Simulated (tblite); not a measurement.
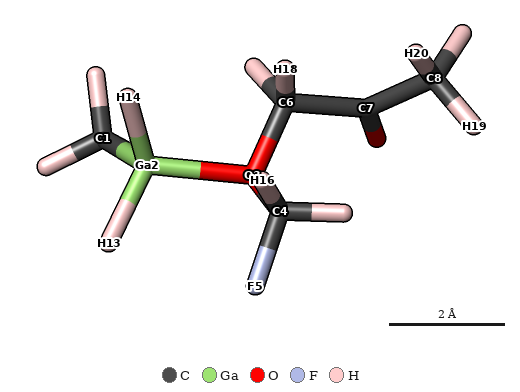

The starting structure (stick view, seen at a tilt; atoms are numbered from 1 in the order of the input). Sticks mark near contacts.

Run report: C₅H₁₂FGaO₂, geometry relaxation (part 1 of 3)

C₅H₁₂FGaO₂, SMILES [CH3][GaH2-][O+](CF)CC(C)=O, computed with GFN2-xTB geometry optimisation, gas phase (tblite 0.8.0).

It belongs to a series of runs on one base structure; here: constitutional isomer.

## The input
```
{"job": {"kind": "relax", "xc": "GFN2-xTB", "basis": "xTB"}, "charge": 0, "multiplicity": 1}
C     -2.079700     2.366100    -0.540300
Ga    -1.921000     0.689700     0.512700
O     -0.543100    -0.372700    -0.198000
C     -0.648700    -1.666300     0.349800
F     -1.794100    -2.305100    -0.093600
C      0.699800     0.210900     0.133800
C      1.797100    -0.329700    -0.754200
C      2.982100    -1.058500    -0.176300
O      1.725400    -0.178000    -1.958200
H     -1.513700     3.175200    -0.041400
H     -3.159700     2.659400    -0.600800
H     -1.695400     2.198200    -1.560100
H     -3.322000    -0.106700     0.483100
H     -1.561300     1.049000     2.048800
H      0.205000    -2.298800     0.040800
H     -0.664200    -1.657200     1.485600
H      0.694700     1.313700    -0.043000
H      0.953200     0.068600     1.215300
H      3.018100    -2.084200    -0.601000
H      2.912600    -1.141500     0.930600
H      3.906000    -0.515400    -0.437100
```

The first line tells a small driver script what to run in tblite; the rest is the geometry in Å.

Launch command:
```bash
OMP_NUM_THREADS=1 python <driver script> task.json out
```

## What the program printed
```
step      E/eV     max force
  0    -838.60130    2.673
  1    -838.83639    2.090
  2    -839.02286    1.183
  3    -839.12122    0.599
  4    -839.19366    0.610
  5    -839.22875    0.512
  6    -839.25754    0.347
  7    -839.28007    0.331
  8    -839.29955    0.285
  9    -839.31275    0.245
 10    -839.32143    0.222
 11    -839.32918    0.213
 12    -839.33650    0.217
 13    -839.34236    0.198
 14    -839.34677    0.160
 15    -839.34967    0.101
 16    -839.35130    0.093
 17    -839.35230    0.084
 18    -839.35308    0.086
 19    -839.35381    0.057
 20    -839.35453    0.062
 21    -839.35528    0.080
 22    -839.35615    0.101
 23    -839.35726    0.118
 24    -839.35858    0.103
 25    -839.35996    0.077
 26    -839.36125    0.078
 27    -839.36254    0.099
 28    -839.36403    0.124
 29    -839.36589    0.128
 30    -839.36820    0.129
 31    -839.37102    0.159
 32    -839.37434    0.223
 33    -839.37834    0.240
 34    -839.38353    0.201
 35    -839.39047    0.214
 36    -839.39912    0.236
 37    -839.40742    0.211
 38    -839.41206    0.331
 39    -839.40525    0.664
 40    -839.42276    0.195
 41    -839.42672    0.164
 42    -839.43374    0.163
 43    -839.43696    0.127
 44    -839.44119    0.129
 45    -839.44627    0.152
 46    -839.45064    0.115
 47    -839.45406    0.156
 48    -839.45708    0.131
 49    -839.46081    0.153
 50    -839.46442    0.138
 51    -839.46798    0.177
 52    -839.47131    0.161
 53    -839.47435    0.122
 54    -839.47767    0.128
 55    -839.48165    0.161
 56    -839.48607    0.172
 57    -839.49092    0.248
 58    -839.49549    0.147
 59    -839.50112    0.153
 60    -839.50598    0.181
 61    -839.51310    0.201
 62    -839.52059    0.234
 63    -839.52837    0.193
 64    -839.53471    0.197
 65    -839.53668    0.352
 66    -839.54401    0.214
 67    -839.54789    0.167
 68    -839.55220    0.174
 69    -839.55466    0.177
 70    -839.55832    0.167
 71    -839.56271    0.147
 72    -839.56797    0.253
 73    -839.57380    0.256
 74    -839.57900    0.290
 75    -839.58576    0.221
 76    -839.59344    0.220
 77    -839.60269    0.375
 78    -839.61144    0.195
 79    -839.61734    0.321
 80    -839.62041    0.447
 81    -839.62485    0.313
 82    -839.62908    0.185
 83    -839.63414    0.177
 84    -839.63850    0.197
 85    -839.64211    0.164
 86    -839.64675    0.157
 87    -839.65173    0.174
 88    -839.65714    0.180
 89    -839.66152    0.339
 90    -839.66602    0.218
 91    -839.67122    0.147
 92    -839.67930    0.297
 93    -839.68323    0.264
 94    -839.68994    0.185
 95    -839.69445    0.142
 96    -839.69843    0.156
 97    -839.70251    0.218
 98    -839.70730    0.249
 99    -839.71434    0.189
100    -839.71859    0.186
101    -839.72338    0.185
102    -839.73286    0.249
103    -839.74074    0.256
104    -839.74906    0.208
105    -839.75512    0.219
106    -839.75636    0.303
107    -839.76424    0.201
108    -839.76811    0.228
109    -839.77350    0.140
110    -839.77941    0.175
111    -839.78270    0.168
112    -839.79167    0.150
113    -839.79743    0.176
114    -839.80345    0.163
115    -839.80776    0.254
116    -839.81146    0.109
117    -839.81383    0.081
118    -839.81571    0.109
119    -839.81731    0.092
120    -839.81917    0.080
121    -839.82078    0.081
122    -839.82245    0.086
123    -839.82439    0.088
124    -839.82660    0.087
125    -839.82869    0.091
126    -839.83039    0.074
127    -839.83179    0.060
128    -839.83314    0.064
129    -839.83463    0.069
130    -839.83613    0.077
131    -839.83737    0.079
132    -839.83825    0.079
133    -839.83890    0.067
134    -839.83947    0.063
135    -839.84002    0.050
136    -839.84060    0.053
137    -839.84123    0.047
138    -839.84185    0.056
139    -839.84235    0.047
140    -839.84273    0.038
141    -839.84299    0.064
142    -839.84325    0.049
143    -839.84355    0.048
144    -839.84381    0.036
145    -839.84402    0.033
146    -839.84422    0.032
147    -839.84442    0.031
148    -839.84458    0.032
149    -839.84473    0.030
150    -839.84485    0.028
151    -839.84496    0.022
152    -839.84504    0.016
153    -839.84508    0.012
154    -839.84511    0.012
155    -839.84514    0.012
156    -839.84516    0.012
157    -839.84519    0.013
158    -839.84521    0.014
159    -839.84525    0.016
160    -839.84531    0.020
161    -839.84539    0.023
162    -839.84549    0.027
163    -839.84560    0.030
164    -839.84569    0.028
165    -839.84578    0.026
166    -839.84586    0.024
167    -839.84595    0.021
168    -839.84605    0.021
169    -839.84616    0.024
170    -839.84625    0.022
171    -839.84632    0.023
172    -839.84640    0.023
173    -839.84649    0.026
174    -839.84659    0.031
175    -839.84666    0.021
176    -839.84672    0.020
177    -839.84678    0.018
178    -839.84684    0.019
179    -839.84693    0.024
180    -839.84704    0.026
181    -839.84716    0.026
182    -839.84727    0.024
183    -839.84734    0.022
184    -839.84738    0.015
185    -839.84741    0.012
186    -839.84743    0.016
187    -839.84744    0.011
188    -839.84746    0.008
```

## Trajectory as extended XYZ (Å, eV, eV/Å), 23 of the 189 frames kept, from step=0 to step=188
```
21
Properties=species:S:1:pos:R:3:forces:R:3 step=0 energy=-838.60130
C    -2.0797    2.3661   -0.5403   -0.0520   0.0420  -0.0980
Ga   -1.9210    0.6897    0.5127   -2.3770   0.8360   0.8930
O    -0.5431   -0.3727   -0.1980    0.3340  -0.9580   0.1460
C    -0.6487   -1.6663    0.3498   -0.1470  -0.8380   0.4120
F    -1.7941   -2.3051   -0.0936    1.1080   1.1470   0.3820
C     0.6998    0.2109    0.1338    0.7440   0.3970   0.9430
C     1.7971   -0.3297   -0.7542    0.7630  -0.2780  -1.7930
C     2.9821   -1.0585   -0.1763   -0.0530  -0.2790   1.0080
O     1.7254   -0.1780   -1.9582   -0.2200  -0.0350   0.7750
H    -1.5137    3.1752   -0.0414   -0.2900   0.0120  -0.5020
H    -3.1597    2.6594   -0.6008    0.8800  -0.0130  -0.0730
H    -1.6954    2.1982   -1.5601   -0.1660   0.4970   0.0620
H    -3.3220   -0.1067    0.4831    0.5900  -0.1340   0.0900
H    -1.5613    1.0490    2.0488    0.3300  -0.5170  -0.1990
H     0.2050   -2.2988    0.0408   -0.1160   0.0620  -0.1910
H    -0.6642   -1.6572    1.4856   -0.3250   0.1550  -0.8390
H     0.6947    1.3137   -0.0430   -0.5310  -0.4990  -0.0250
H     0.9532    0.0686    1.2153   -0.2980   0.0110  -0.4510
H     3.0181   -2.0842   -0.6010    0.1190   0.7180   0.1420
H     2.9126   -1.1415    0.9306    0.1280   0.0520  -0.6950
H     3.9060   -0.5154   -0.4371   -0.4210  -0.3770   0.0130
21
Properties=species:S:1:pos:R:3:forces:R:3 step=9 energy=-839.31275
C    -2.0778    2.4141   -0.5702   -0.0430  -0.0480   0.0670
Ga   -2.1760    0.7951    0.6235   -0.0700  -0.1100  -0.1550
O    -0.5031   -0.4022   -0.1392    0.1340  -0.0390   0.0830
C    -0.6011   -1.6963    0.3724    0.0370   0.0230   0.0180
F    -1.7553   -2.1865   -0.1063   -0.1390  -0.1380  -0.0210
C     0.7429    0.2073    0.1601    0.0990  -0.0710  -0.1610
C     1.8321   -0.3372   -0.7921    0.0060   0.0210  -0.0910
C     2.9906   -1.0640   -0.1614   -0.0240   0.0490  -0.0730
O     1.7217   -0.1963   -1.9792   -0.0300  -0.0070   0.1080
H    -1.5174    3.2428   -0.1194   -0.0470  -0.0140  -0.0780
H    -3.1182    2.7442   -0.6645    0.0090   0.2060  -0.1320
H    -1.6988    2.2564   -1.5876   -0.0320  -0.0510   0.1450
H    -3.3551   -0.2332    0.5335    0.1100   0.1620   0.1320
H    -1.4844    0.9034    2.0626   -0.0360  -0.1490  -0.0380
H     0.2232   -2.3492    0.0286   -0.0890   0.1050  -0.0120
H    -0.6724   -1.6724    1.4734    0.0080  -0.1000   0.0220
H     0.5815    1.2688   -0.0513    0.0620   0.0820   0.0430
H     0.9888    0.0618    1.2180    0.0470   0.0730   0.0000
H     3.0533   -2.0644   -0.5921    0.0150   0.0580   0.0340
H     2.9023   -1.1268    0.9156    0.0410  -0.0200   0.0770
H     3.9143   -0.5487   -0.4281   -0.0590  -0.0320   0.0320
21
Properties=species:S:1:pos:R:3:forces:R:3 step=17 energy=-839.35230
C    -2.1107    2.4345   -0.5668    0.0120  -0.0090  -0.0010
Ga   -2.1946    0.7936    0.6096   -0.0790  -0.0020  -0.0290
O    -0.4949   -0.4023   -0.1154    0.0320   0.0090   0.0310
C    -0.6036   -1.7037    0.3795    0.0080   0.0140  -0.0130
F    -1.7657   -2.1853   -0.1014   -0.0340  -0.0040  -0.0240
C     0.7571    0.2109    0.1576    0.0270  -0.0090  -0.0260
C     1.8367   -0.3358   -0.8001   -0.0070  -0.0260   0.0250
C     2.9929   -1.0581   -0.1596    0.0090   0.0090  -0.0250
O     1.7188   -0.2050   -1.9867    0.0050  -0.0130   0.0530
H    -1.5201    3.2515   -0.1378    0.0230  -0.0280   0.0310
H    -3.1179    2.8342   -0.7251   -0.0130  -0.0120  -0.0060
H    -1.7007    2.2220   -1.5599    0.0030  -0.0510   0.0060
H    -3.3672   -0.2243    0.5902   -0.0260   0.0540  -0.0040
H    -1.4892    0.8137    2.0391    0.0260   0.0040   0.0370
H     0.2132   -2.3476    0.0123   -0.0180   0.0130  -0.0040
H    -0.6743   -1.7151    1.4813    0.0380   0.0060  -0.0130
H     0.5946    1.2755   -0.0466    0.0220   0.0120  -0.0260
H     1.0281    0.0863    1.2126   -0.0160  -0.0100  -0.0020
H     3.0628   -2.0583   -0.5858    0.0020   0.0070   0.0010
H     2.9082   -1.1237    0.9200   -0.0070   0.0130  -0.0120
H     3.9178   -0.5462   -0.4206   -0.0060   0.0230  -0.0010
21
Properties=species:S:1:pos:R:3:forces:R:3 step=26 energy=-839.36125
C    -2.1170    2.4140   -0.5604    0.0330  -0.0010  -0.0100
Ga   -2.2357    0.7924    0.6319   -0.0320  -0.0450  -0.0370
O    -0.4933   -0.3850   -0.1099    0.0300   0.0120   0.0240
C    -0.6050   -1.6913    0.3662    0.0190   0.0000  -0.0200
F    -1.7810   -2.1506   -0.1049   -0.0510   0.0210   0.0550
C     0.7666    0.2117    0.1610    0.0160   0.0200  -0.0370
C     1.8394   -0.3479   -0.7952   -0.0350  -0.0320   0.0340
C     3.0050   -1.0524   -0.1561   -0.0040   0.0180  -0.0270
O     1.7110   -0.2290   -1.9820    0.0110  -0.0310   0.0250
H    -1.5004    3.2100   -0.1299    0.0180   0.0230   0.0010
H    -3.1033    2.8491   -0.7517    0.0000  -0.0250   0.0280
H    -1.6933    2.1630   -1.5379    0.0180  -0.0200  -0.0260
H    -3.4496   -0.1790    0.6042    0.0280   0.0080   0.0400
H    -1.4891    0.7937    2.0443   -0.0440  -0.0120   0.0300
H     0.1965   -2.3397   -0.0229    0.0150  -0.0010  -0.0600
H    -0.6431   -1.7244    1.4693   -0.0410   0.0230  -0.0210
H     0.6287    1.2742   -0.0667   -0.0370   0.0360   0.0440
H     1.0302    0.0947    1.2201   -0.0070   0.0000  -0.0550
H     3.0883   -2.0508   -0.5844    0.0220   0.0100   0.0230
H     2.9195   -1.1151    0.9241    0.0180  -0.0020  -0.0350
H     3.9168   -0.5207   -0.4226    0.0220  -0.0020   0.0230
21
Properties=species:S:1:pos:R:3:forces:R:3 step=34 energy=-839.38353
C    -2.0803    2.3327   -0.5503    0.0050  -0.0090  -0.0240
Ga   -2.3477    0.7529    0.6669    0.0640  -0.0510   0.1640
O    -0.4877   -0.3172   -0.1131    0.1080  -0.0310   0.0420
C    -0.6178   -1.6387    0.3061    0.0280   0.0470   0.0070
F    -1.8743   -1.9958   -0.0447    0.0000   0.0390  -0.0030
C     0.7920    0.2425    0.1547    0.0430  -0.0840  -0.0630
C     1.8509   -0.3790   -0.7909   -0.0950  -0.1000   0.0170
C     3.0539   -1.0257   -0.1443   -0.0560   0.0890  -0.0620
O     1.6762   -0.3683   -1.9794    0.0400   0.0010   0.1610
H    -1.4196    3.1001   -0.1338    0.0350  -0.0130  -0.0140
H    -3.0255    2.8290   -0.7835   -0.0350   0.0080  -0.0360
H    -1.6504    1.9935   -1.4986    0.0040   0.0750  -0.0410
H    -3.6751   -0.0688    0.7098    0.0700  -0.0220  -0.0120
H    -1.5907    0.7119    2.0928   -0.0800  -0.0560  -0.0770
H     0.1071   -2.2991   -0.2090   -0.1880   0.0240   0.0680
H    -0.5589   -1.7294    1.4071    0.0990  -0.0040  -0.0910
H     0.6741    1.3088   -0.0686    0.0540  -0.0410  -0.0170
H     1.0498    0.1194    1.2135    0.0020  -0.0090  -0.0150
H     3.2038   -2.0213   -0.5675   -0.0420   0.1250   0.0180
H     2.9772   -1.0922    0.9369   -0.0320   0.0300  -0.0550
H     3.9342   -0.4383   -0.4076   -0.0260  -0.0190   0.0330
21
Properties=species:S:1:pos:R:3:forces:R:3 step=43 energy=-839.43696
C    -2.0400    2.1942   -0.5426    0.0100   0.0450  -0.0760
Ga   -2.5143    0.7102    0.7387    0.0480  -0.0110   0.1060
O    -0.4566   -0.2100   -0.1103    0.0990  -0.0420   0.0070
C    -0.6545   -1.5406    0.2090   -0.0360  -0.0280   0.0520
F    -2.0024   -1.7060    0.1069   -0.1130  -0.0230   0.0540
C     0.8523    0.2584    0.1506    0.1040  -0.0090  -0.0250
C     1.8624   -0.4473   -0.7685    0.0040  -0.0490  -0.0380
C     3.1238   -0.9518   -0.1239   -0.0130   0.0110  -0.0270
O     1.6160   -0.6032   -1.9341    0.0050  -0.0210   0.0320
H    -1.2938    2.8824   -0.1330   -0.0090   0.0350   0.0590
H    -2.8942    2.7952   -0.8579   -0.0690   0.0290   0.0280
H    -1.6036    1.7577   -1.4454   -0.0250   0.0080  -0.0730
H    -3.9607    0.1238    0.8617   -0.0100  -0.0330  -0.0940
H    -1.7781    0.5118    2.1469    0.0360  -0.0130  -0.0630
H    -0.1629   -2.2390   -0.4910   -0.0820   0.0780  -0.0250
H    -0.3803   -1.7634    1.2539    0.0340  -0.0070   0.0130
H     0.8289    1.3214   -0.1043   -0.0170   0.0220   0.0190
H     1.1046    0.1458    1.2115   -0.0260  -0.0310   0.0180
H     3.3647   -1.9237   -0.5523    0.0560   0.0380   0.0360
H     3.0389   -1.0232    0.9555    0.0250   0.0010  -0.0220
H     3.9407   -0.2758   -0.3750   -0.0210   0.0000   0.0190
```

The GFN2-xTB geometry optimisation behind this (21 atoms in its input) needed 2.6 s of wall time on one thread of Arm Neoverse N1, with a peak memory of 0.18 GiB. The host was shared, so the time is rough.
